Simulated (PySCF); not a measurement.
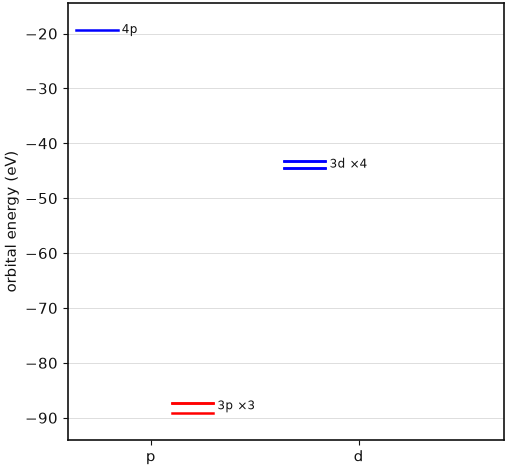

Orbital energies of the mean field, from the top down to −89.1 eV, by angular momentum, α spin at the left of each column and β at the right; ×n counts the orbitals under one label. Empty levels that the record names by l alone aren't drawn. The highest filled orbital is 4p α at −19.4 eV, the lowest empty one d α at −21.2 eV.

**Atomic calculation, with input and output: Mn²⁺**

Mn²⁺, configuration 1s2 2s2 2p6 3s2 3p6 3d4 4p1, multiplicity 6. Computed at this level: unrestricted HF, aug-cc-pVDZ, non-relativistic, point nucleus (PySCF).

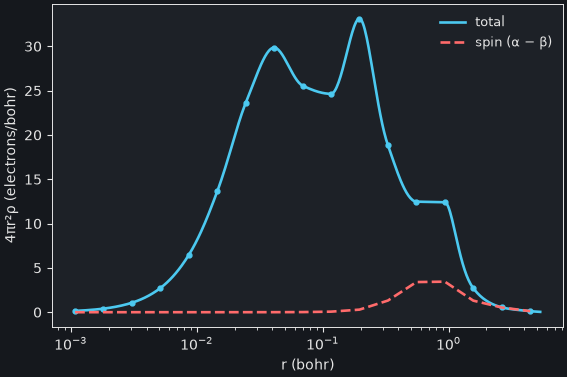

Spherically averaged radial density 4πr²ρ of the mean field and its spin part; markers are the stored points, which are sparse, and the line is a monotone interpolation between them. The largest stored value is 33.1 electrons/bohr at r = 0.20 bohr. Root-mean-square radii of the shells: 2p 0.274, 2s 0.305, 3s 0.915, 3p 0.974, 3d 1.15, 4p 3.17 bohr.

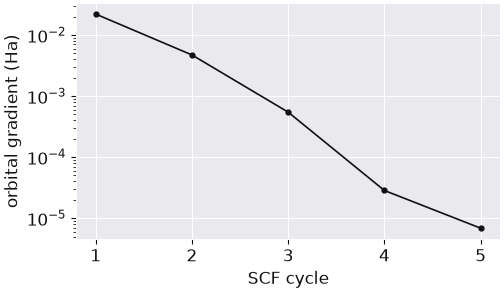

Convergence: orbital gradient against the SCF cycle. The residual falls at every step. It goes from 0.022 to 6.9×10⁻⁶ in 5 steps.

These pictures come from the run below.

Input:
```python
from pyscf import gto, scf, dft, mp, cc
import basis_set_exchange as bse
mol = gto.M(atom="Mn 0 0 0", charge=2, spin=5, symmetry="D2h",
            basis=gto.basis.parse(bse.get_basis("aug-cc-pVDZ", elements=["Mn"], fmt="nwchem")))
mf = scf.UHF(mol)
mf.irrep_nelec = {'Ag': (4, 3), 'B1g': (1, 0), 'B2g': (1, 0), 'B3g': (1, 0), 'B1u': (3, 2), 'B2u': (2, 2), 'B3u': (2, 2)}
mf.kernel()
```

The script is an equivalent of what the driver set up; the driver started from orbitals of its own, so the log can be shorter than this script's would be, and it computed the properties (radii, ⟨L²⟩, response) afterwards. It held the occupations shell by shell, which the script's counts by irreducible representation don't always enforce.

The program's output (extracts):
```
damping factor = 0
level_shift factor = 0
DIIS = <class 'pyscf.scf.diis.CDIIS'>
diis_start_cycle = 1
diis_space = 10
diis_damp = 0
SCF conv_tol = 1e-09
SCF conv_tol_grad = None
number electrons alpha = 14  beta = 9
cycle= 1 E= -1148.61390119705  delta_E= -0.00378  |g|= 0.022  |ddm|= 0.0482
cycle= 2 E= -1148.6140133409  delta_E= -0.000112  |g|= 0.00471  |ddm|= 0.0553
cycle= 3 E= -1148.61401970504  delta_E= -6.36e-06  |g|= 0.000545  |ddm|= 0.035
cycle= 4 E= -1148.61401980709  delta_E= -1.02e-07  |g|= 2.84e-05  |ddm|= 0.00867
cycle= 5 E= -1148.61401980755  delta_E= -4.55e-10  |g|= 6.86e-06  |ddm|= 0.00109
converged SCF energy = -1148.61401980755  <S^2> = 8.7516458  2S+1 = 6.0005486
```

Summary:

| quantity | value |
| --- | --- |
| outcome | converged |
| total energy | −1148.6140 hartree |
| kinetic energy | 1148.0369 hartree |
| −E/T (1 by the virial theorem at the basis-set limit) | 1.0005 |
| ⟨S²⟩ | 8.752 |
| ⟨L²⟩ | 8.01 |
| SCF iterations | 5 |
| hardware | 1 CPU thread, shared host |
| CPU time | 2.8 s (integrals apart) |

Remarks:

The driver held the occupations shell by shell, and empty d levels lie below the filled 4p. This is not the ground configuration of the species. ⟨L²⟩ departs from that of the intended term, so the determinant mixes terms. To bear in mind: unstable response matrix: no polarizability.
